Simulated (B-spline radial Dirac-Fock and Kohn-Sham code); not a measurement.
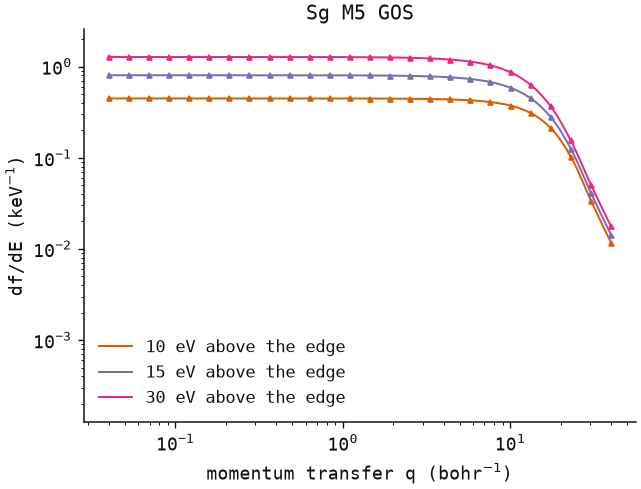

Fig. 1. The generalised oscillator strength of one subshell against momentum transfer, at the energies in the key. It refers to atomic Sg, M5 (3d5/2) edge at 5292.6 eV (a computed orbital energy). Level of theory: first Born approximation, a Dirac–Hartree–Slater potential with a Latter tail, continuum alone (no white lines); calculated with a B-spline radial code.

Describe what the figure shows.

At 30 eV above the edge the optical limit (small q) is 1.27 keV⁻¹; the strength is flat at small q (the dipole region) and has dropped to half near q ≈ 13 bohr⁻¹. At 10 eV above the edge the optical limit is 0.447 keV⁻¹.
